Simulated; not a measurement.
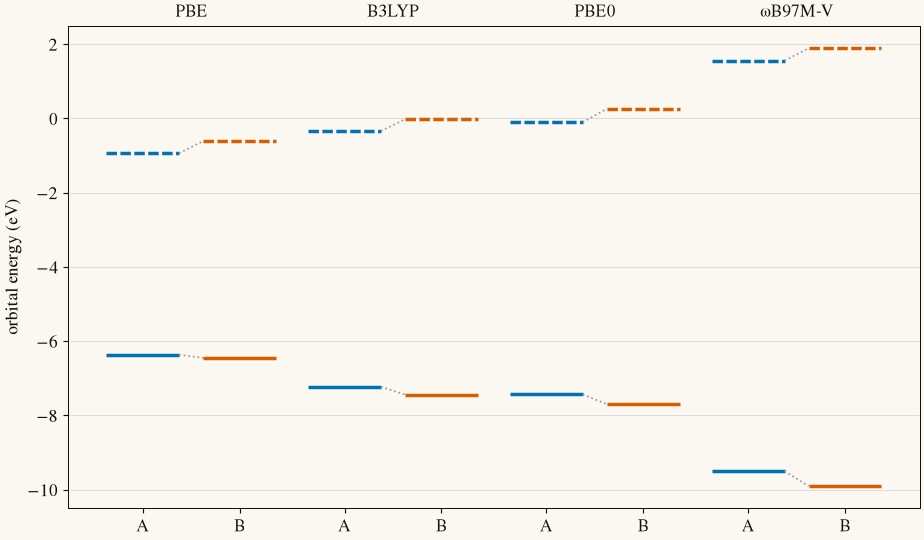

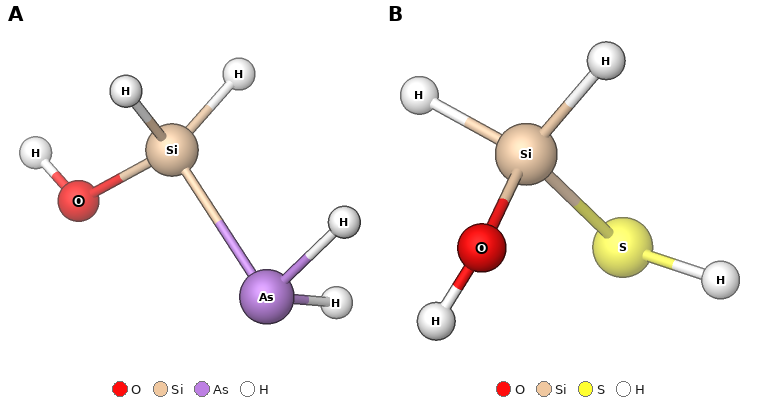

One change: A, SiAsH₅O (SMILES O[SiH2][AsH2]), becomes B, SiH₄SO (SMILES O[SiH2]S). AsH₂ on Si is replaced by SH. HOMO (solid) and LUMO (dashed) computed in def2-TZVPP at PBE0-D4/def2-TZVP geometries, both minima by their frequencies, gas phase. Empty levels above zero depend strongly on the basis.

What does the change do to HOMO and LUMO?

Answer. PBE: the HOMO falls by 0.09 eV, the LUMO rises by 0.33 eV, and the separation goes from 5.42 to 5.84 eV. B3LYP: the HOMO falls by 0.21 eV, the LUMO rises by 0.32 eV, and the separation goes from 6.89 to 7.42 eV. PBE0: the HOMO falls by 0.26 eV, the LUMO rises by 0.36 eV, and the separation goes from 7.33 to 7.96 eV. ωB97M-V: the HOMO falls by 0.41 eV, the LUMO rises by 0.34 eV, and the separation goes from 11.06 to 11.80 eV.

Do the functionals agree on the effect?

Answer. They agree on the direction for both levels; the HOMO shift lies between −0.41 and −0.09 eV and the LUMO shift between 0.32 and 0.36 eV, while the separations themselves differ by up to 6.0 eV between functionals.
